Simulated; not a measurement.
# C₂H₃ClFNSi (SMILES C[Si](F)(Cl)C#N): what the fields show

The calculation's input:

```
crystal:
  periodic: [false, false, false]
  atoms:
    - {symbol: C, position_ang: [-0.426014, -0.887596, 0.803718]}
    - {symbol: Si, position_ang: [0.477488, 0.026140, -0.502830]}
    - {symbol: F, position_ang: [2.043240, -0.047591, -0.279431]}
    - {symbol: Cl, position_ang: [0.058982, -0.657193, -2.363688]}
    - {symbol: C, position_ang: [0.042417, 1.819642, -0.473438]}
    - {symbol: N, position_ang: [-0.268925, 2.926751, -0.420912]}
    - {symbol: H, position_ang: [-0.173418, -0.485612, 1.787678]}
    - {symbol: H, position_ang: [-1.503686, -0.793936, 0.654476]}
    - {symbol: H, position_ang: [-0.161585, -1.946905, 0.777327]}
basis:
  gaussian: {orbitals: def2-TZVPP}
hamiltonian: {xc: pbe0, dispersion: d4}
output: {orbitals: {seedname: orbitals}}
```

Command:

```sh
dft run in.yaml --threads 2 --pin off --events-out ev --progress --plain --max-ram 32768MiB --backend cpu
```

Geometry: PBE0-D4/def2-TZVP.

Method: RKS PBE0-D4/def2-TZVPP.

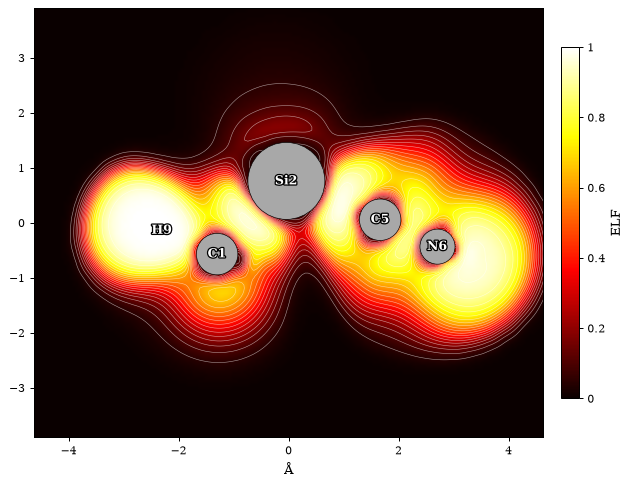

Figure 1. Electron localisation function on the plane of atoms C1, Si2 and C5. Grey discs cover the atomic cores.

> What do the fields say about this system?

Atoms in the plane: C, Si, N and H. C–N (1.15 Å): the ELF peaks at about 0.90 between the atoms (a multiple bond). C–Si (1.83 Å): the ELF peaks at about 0.95 between the atoms: localised, covalent bonding. C–H (1.09 Å): the ELF climbs to about 1 towards the hydrogen, as it does in any bond to H; an ordinary covalent bond to hydrogen. The ELF also peaks beside N6, away from the bonds: lone-pair regions.

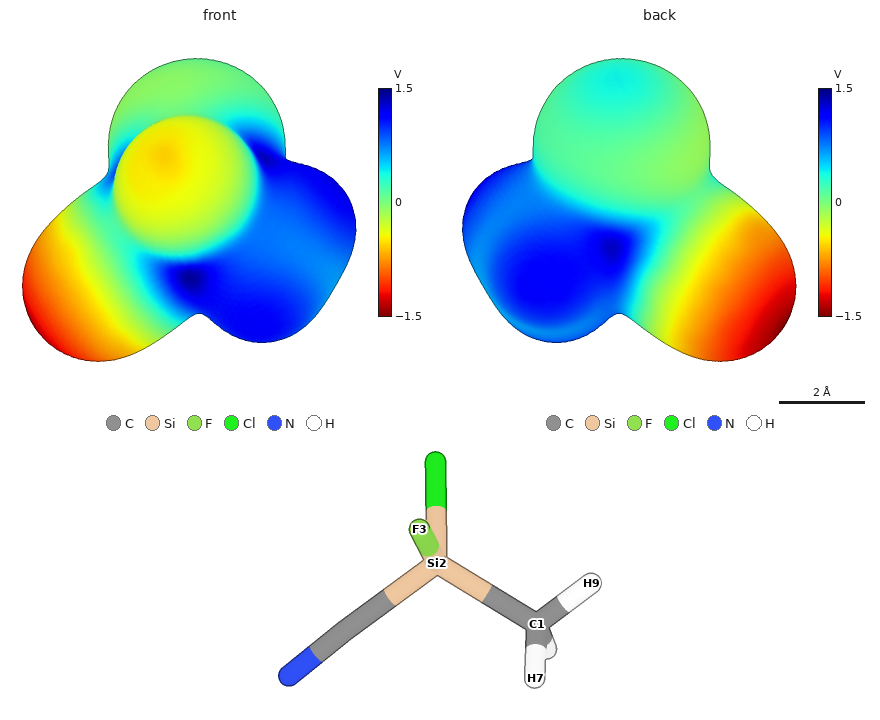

Figure 2. The molecular electrostatic potential painted on the density surface at 0.001 e/bohr³, seen from the front and from behind; red is negative and blue positive. The bare structure is drawn below in the same view.

> Where is the surface potential most negative and most positive?

The most negative region (about −1.4 V) lies over N6, the most positive (about +1.3 V) over Si2. N6 is a likely acceptor of a hydrogen bond.

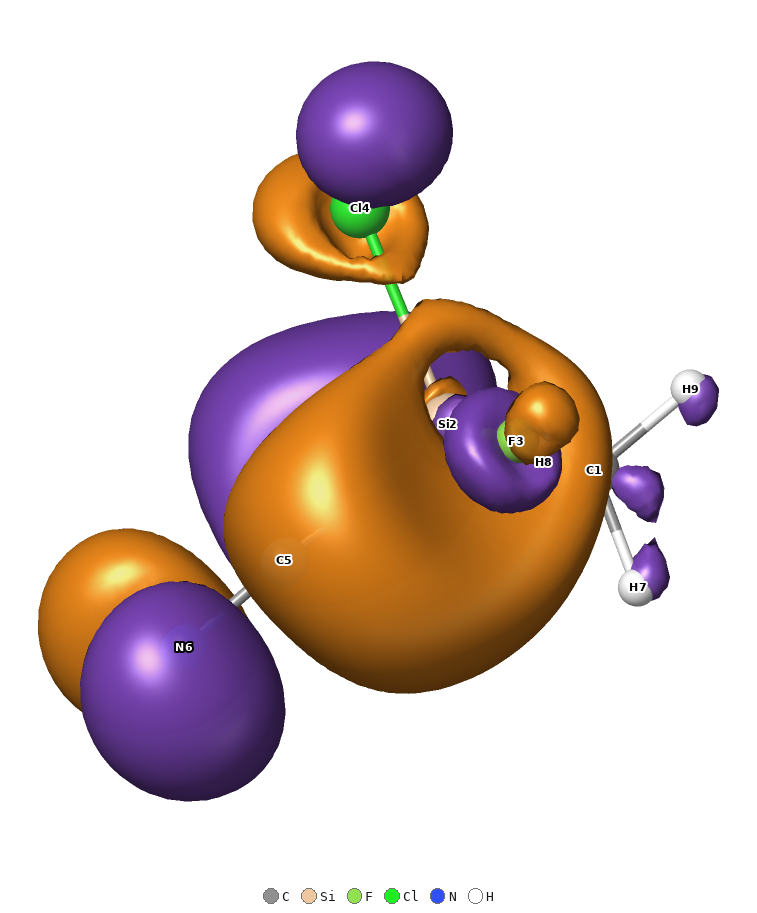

Figure 3. The LUMO at ±0.08 Å⁻³ᐟ² (orange and purple are the two phases), seen at a tilt.

> What is the character of this orbital?

By Hirshfeld shares it lies mainly on Si2 (about 30 %), N6 (about 25 %), C5 (about 25 %) and Cl4 (about 5 %). Its energy is −1.02 eV.

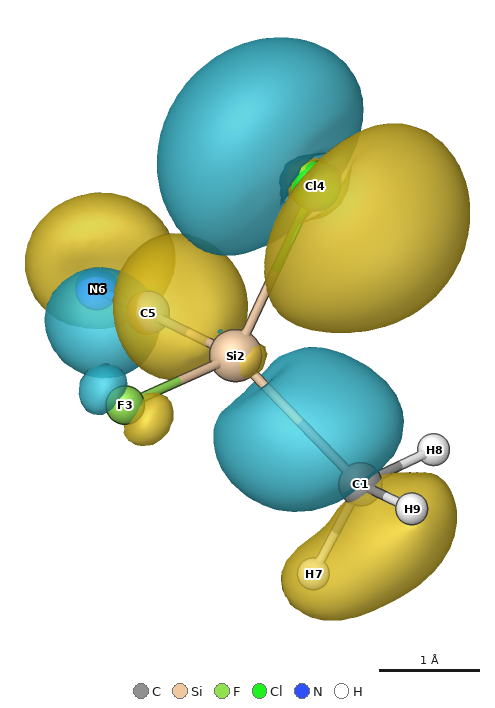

Figure 4. One frontier orbital at ±0.1 Å⁻³ᐟ² (yellow and cyan are the two phases), seen at an oblique angle.

> Which orbital is it: HOMO or LUMO?

The HOMO, at −9.81 eV. By Hirshfeld shares it lies mainly on Cl4 (about 60 %), C1 (about 10 %), Si2 (about 10 %), N6 (about 10 %) and C5 (about 5 %).

Cost: the PBE0-D4/def2-TZVPP single point behind this (9 atoms in its input) took 5.5 s on 2 threads of AMD EPYC 7R13. The host was shared, so the time is rough. The program was a development build.
